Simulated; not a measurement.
# Scatterers in a Ir chain started as a strip of triangles, part 2 of 4

Which defect blocks the current most, and in which spin?

DFT PBE, plane waves, PAW; relaxation of a chain's period (the session's first sound run).

So far, absolute moment (μB): step 2 (the relaxed wire) 1.30.

**3. Bands of the perfect wire**

This step: DFT PBE, plane waves, PAW; channels and complex bands of a perfect chain.

At the relaxed period the Bloch states of the perfect chain are found at each energy: those that move forward count the open channels, and those that decay describe how a disturbance dies away inside the wire itself. An energy step of 0.035 eV is under the 0.039 eV that the program asks for its thermal average at 300 K.

The input, input.yaml:

```yaml
crystal:
  lattice:
    - [9.0, 0.0, 0.0]
    - [0.0, 7.5, 0.0]
    - [0.0, 0.0, 2.4377243452]
  atoms:
    - { symbol: Ir, position: [0.375548242, 0.5, 0.0], spin: 0.5 }
    - { symbol: Ir, position: [0.624451758, 0.5, 0.5], spin: 0.5 }
magnetization:
  spin_polarized: true
kpoints:
  mp_grid: { grid: [1, 1, 33] }
scf:
  occupations: { method: fermi_dirac, width: 0.05 }
hamiltonian:
  xc: pbe
output:
  transmission:
    e_range: [-2, 2]
    de: 0.035
    kmesh: [1, 1]
    reduced_basis: true
    leads: [[0, 0]]
```

Launch:

```sh
$ dft run input.yaml --threads 4 --pin off --max-ram 8192MiB --backend cpu --events-out ev --progress --plain --runs-dir out
```

Numbers of over 12 decimals in the logs are rounded to 6 here.

Output:

```text
[...]
Crystal: 2 atoms, lattice volume = 164.546 Å³
Basis set: ecut = 420 eV, 3191 PW (Γ)
Bands: 22, of which v1, the nominal top of the filled ones, is band 17 counted from 1 (16 counted from 0)
Symmetry: 8 space group operations
[...]
k-points: 17 of 33
[...]
Starting moments: Σ|m| = 1 μB on 2 of 2 sites
[...]
SCF iter   1: F=—  HF=-23864.241804 eV  |F-HF|=—  |Δ(HF+E_count)|=         —  Δρ=1.32e-2 (↑1.32e-2 ↓1.24e-2)  dr2=1.67e0  dr2_m=2.60e-2  M=0.695 μB ∫|m|=0.696 μB  β_m=0.30  ethr=3.10e-3  ⟨swp⟩=6.4  Hψ=3461  notcnv=0
[...]
SCF iter  12: F=-23864.712020 eV  HF=-23864.712020 eV  |F-HF|=1.60e-10  |Δ(HF+E_count)|=   2.77e-9  Δρ=3.63e-7 (↑3.63e-7 ↓2.53e-7)  dr2=7.59e-11  dr2_m=1.21e-10  M=1.411 μB ∫|m|=1.420 μB  ethr=3.09e-12  ⟨swp⟩=3.2  Hψ=1782  notcnv=0
SCF 1 converged in 12 iterations: F = -23864.712020 eV  dr2 = 7.59e-11
[...]
transmission: 6 of 36 steps passed
transmission: 9 of 36 steps passed
[...]
transmission: 36 of 36 steps passed
SCF converged after 12 iterations
Magnetization: 1.4108 μB (17.7054 up, 16.2946 down)
Absolute magnetization: 1.4198 μB (∫|ρ↑−ρ↓|, with the PAW one-centre terms)
[...]
Per-site moments (μB) at R_I (Å): [(0.540550, 1.005561292395), (0.540550, 1.005561292395)]
Free energy (F): -23864.712020 eV
[...]
Internal energy: -23864.673943 eV  (E = F + TS)
E sigma→0 (E₀):  -23864.692981 eV
Entropy (-TS):   -0.038077 eV (-19.038 meV/atom)
Fermi energy:    -0.178611 eV
[...]
--- Band table (eV; the first three rows and the last of 34) ---
  k-point 0 ↑: bands = [... 13 lower, -1.4444, -1.0720, -0.9486, -0.6596, 0.5679, 1.0392, 1.7094, 1.9764, ... 1 higher]
  k-point 1 ↑: bands = [... 13 lower, -1.4350, -1.1798, -1.0802, -0.4466, 0.5141, 0.8670, 1.3933, 2.1361, ... 1 higher]
  k-point 2 ↑: bands = [... 13 lower, -1.5344, -1.4001, -1.1088, -0.1513, 0.3665, 0.5102, 0.9462, 2.4585, ... 1 higher]
  k-point 16 ↓: bands = [... 13 lower, -0.2683, -0.2268, -0.1395, 0.3797, 0.4676, 4.6668, 4.9919, 8.5448, ... 1 higher]
--- Transmission ---
  basis      : 595 plane waves across, 3 finite elements along
  points     : 1, standing for a mesh of 1 x 1
  filling    : by the input's occupations and mesh, since the crystals that have channels conduct as metals do. If one of these is a semiconductor, that mesh has misplaced its level
  energies   : 115 from -2.000000 to 1.990000 eV about the Fermi level, 0.035000 eV apart; the leads are filled to 0.000000 eV, and channels, transmission and decay are at -0.005000 eV
  crystal 0  : Ir2, at the sites [0, 0], period 2.4377 Å: whole cells are its period
    offset         : up to 0.0000 Å between an atom of the period and one for which it stands
    filled         : 3.6 meV under the level at which it is neutral
    channels       : 7.000000e0 up, 9.000000e0 down
    conductance    : 9.1558e14 S/m² at 300 K; may be off by some 0.0 % by where its bands' edges are placed, 0.0 % from the distance to neutral
```

It took 18 s on 4 threads of AMD EPYC 9R45, shared host; peak memory 0.73 GiB.

Reading the cycles: dr2 is the Hartree energy of the density residual (eV), the measure of convergence; HF is the Harris–Foulkes estimate of the energy, which meets the free energy F at convergence.

This step gave:

* energy at zero smearing: -23864.6930 eV
* total moment: 1.411 μB
* absolute moment: 1.420 μB
* channels at the energy nearest the Fermi level, spin up: 7
* channels at the energy nearest the Fermi level, spin down: 9
* conductance of the lead as this run defines it: 7.976 G₀
* band gap: 0 eV

The open channels of the lead by energy, zero at the Fermi level:

```
energy (eV)  spin up  spin down
    -2.0000        5          4
    -1.7550        5          5
    -1.5100        7          5
    -1.2650        8          5
    -0.9850        8          7
    -0.7400        6          8
    -0.4950        8          8
    -0.2500        7          8
    -0.0050        7          9
     0.2400        5          7
     0.4850        5          7
     0.7650        4          5
     1.0100        4          5
     1.2550        3          4
     1.5000        3          4
     1.7450        3          3
```

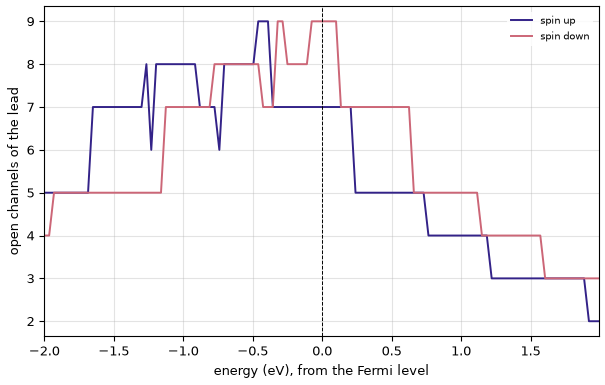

Open channels of the lead against energy.

Spin up; the slowest values at each energy, most degenerate partners merged, listed up to 1.5 1/Å. Im kz of the slowest decaying states against energy, zero at the Fermi level:

```
energy (eV)  decay 1 (Å⁻¹)  decay 2 (Å⁻¹)  decay 3 (Å⁻¹)  decay 4 (Å⁻¹)
    -2.0000          0.190          0.323          0.615           1.00
    -1.7550          0.111          0.295          0.513          0.940
    -1.5100          0.256          0.373          0.864           1.14
    -1.2650          0.206          0.768           1.10           1.22
    -0.9850          0.136          0.601           1.06           1.19
    -0.7400         0.0203         0.0308          0.352           1.03
    -0.4950         0.0145          0.346          0.994           1.13
    -0.2500          0.226          0.280          0.960           1.11
    -0.0050          0.372          0.464          0.927           1.08
     0.2400         0.0254          0.463          0.569          0.895
     0.4850          0.168          0.530          0.642          0.866
     0.7650         0.0454          0.240          0.590          0.704
     1.0100          0.163          0.287          0.633          0.747
     1.2550         0.0330          0.217          0.326          0.669
     1.5000         0.0779          0.254          0.360          0.700
     1.7450         0.0849          0.282          0.391          0.727
```

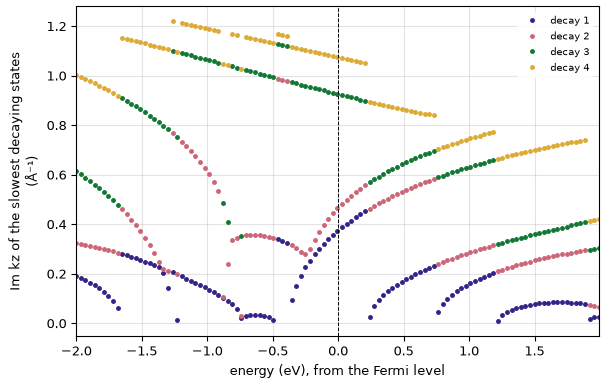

Im kz of the slowest decaying states, plotted against energy.

Spin down; the slowest values at each energy, most degenerate partners merged, listed up to 1.5 1/Å. The Im kz of the slowest decaying states by energy, zero at the Fermi level:

```
energy (eV)  decay 1 (Å⁻¹)  decay 2 (Å⁻¹)  decay 3 (Å⁻¹)  decay 4 (Å⁻¹)
     -2.000          0.145          0.241          0.349          0.752
     -1.510          0.194          0.312          0.601           1.02
     -0.985          0.230          0.331          0.888           1.11
     -0.495          0.103          0.698           1.05           1.14
     -0.005          0.344          0.977           1.09           1.13
      0.485          0.314          0.355          0.911           1.03
      1.010          0.194          0.522          0.583          0.849
      1.500          0.192          0.291          0.616          0.697
```

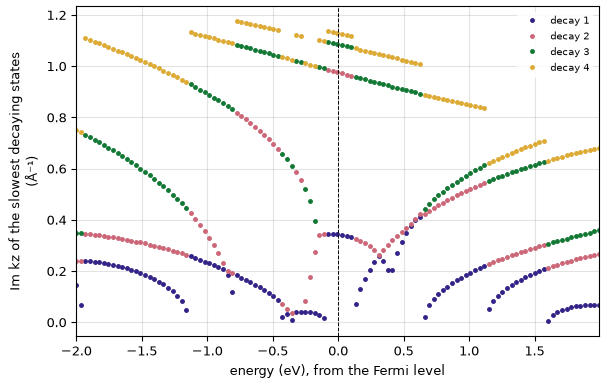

Im kz of the slowest decaying states against energy.

By hand: the program gives 9.1558 × 10^14 S/m² over the cell's cross-section of 67.50 Å² = 6.750 × 10^-19 m², so one cell conducts 6.180 × 10^-4 S. Divided by G0 = 2e²/h = 7.748 × 10^-5 S this is 7.98 G0, a resistance of 1.62 kΩ.

At the computed energy nearest the Fermi level there are 7 spin-up and 9 spin-down channels, and the thermal average gives 7.98 G₀.

[end of part 2 of 4]

[Logs are printed without paths, hosts, clocks, repeated set-up lines and the standing remarks that a program may print on its own settings, such as how far it seeks lower states.]

[Hosts, paths, dates, database ids (printed as entryN), source tags and the programs' standing remarks are cut or masked in the printed files.]
